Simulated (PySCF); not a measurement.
# C4H8AlClO (SMILES C[O][Al]([Cl])[CH]1CC1): what the fields show

```xyz
15

C     2.6512   -0.2526    0.4386
O     1.6258   -0.0526   -0.4906
Al    0.3401    0.1775   -1.4987
Cl    0.6344    0.4291   -3.4935
C    -1.4597    0.1937   -0.6635
C    -1.7300   -0.6954    0.5320
C    -1.6256    0.7727    0.7255
H     3.2203   -1.1480    0.1782
H     3.3248    0.6073    0.4399
H     2.2322   -0.3771    1.4403
H    -2.3210    0.3396   -1.3123
H    -2.7018   -1.1623    0.6074
H    -0.9235   -1.3104    0.9060
H    -2.5235    1.3350    0.9385
H    -0.7478    1.1515    1.2302
```

Geometry: GFN2-xTB.

Theory: PySCF, PBE0/pcSseg-1, SCF density, gas phase, non-relativistic.

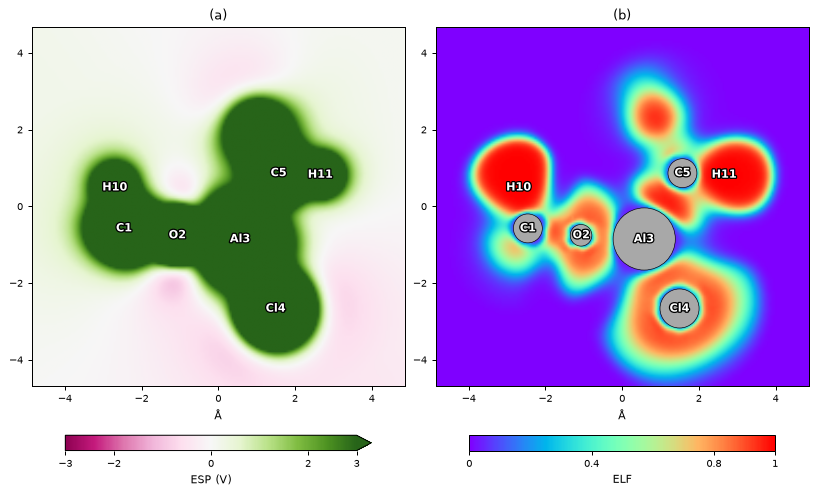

Figure 1. (a) electrostatic potential; (b) ELF on the plane of atoms Al3, C5 and H11. Grey discs cover the atomic cores in the ELF map.

Q: Describe what can be read from this map.

A:
- The plane passes through C, O, Al, Cl and H nuclei.
- C–O (1.40 Å): the ELF peaks at about 0.90 between the atoms, as expected for a polar covalent bond.
- Al–O (1.65 Å): the ELF peaks at about 0.80 in the valence shell of O, 0.6 Å from its nucleus, and is about 0.30 at the midpoint.
- C–Al (1.98 Å): the ELF peaks at about 0.95 between the atoms, as expected for a shared but strongly polarised pair.
- Al–Cl (2.03 Å): the ELF peaks at about 0.85 in the valence shell of Cl, 0.9 Å from its nucleus, and is about 0.80 at the midpoint.
- C–H (1.09 Å): the ELF climbs to about 1 towards the hydrogen, as it does in any bond to H (a covalent bond by its length).
- The ELF also peaks beside Cl4 and O2, away from the bonds: lone-pair regions.
- In this plane, outside the dense part of the molecule, the potential is most negative (−0.9 V) near O2.

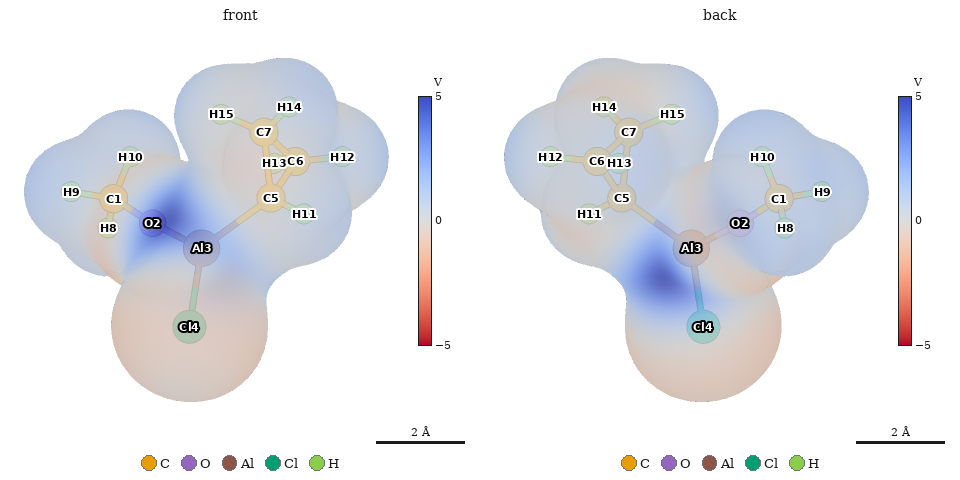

Figure 2. The electrostatic potential painted on the density surface at 0.004 e/bohr³, seen from the front and from behind; red is negative and blue positive.

Q: Which sites attract a positive test charge, and which a negative one?

A: A positive charge is drawn to the negative regions and a negative charge to the positive ones. The most negative region (about −0.7 V, or −16 kcal/mol for a unit charge) lies over O2 and Cl4, the most positive (about +4.7 V, or +108 kcal/mol for a unit charge) over Al3.

Q: How polar is the molecule by this calculation?

A: Its dipole moment is 2.21 D.

Run time: the PBE0/pcSseg-1 NMR shielding run behind this (15 atoms in its input) took 54 s on one thread of Intel Xeon at 2.7 GHz, with a peak memory of 0.79 GiB. The host was shared, so the time is rough.
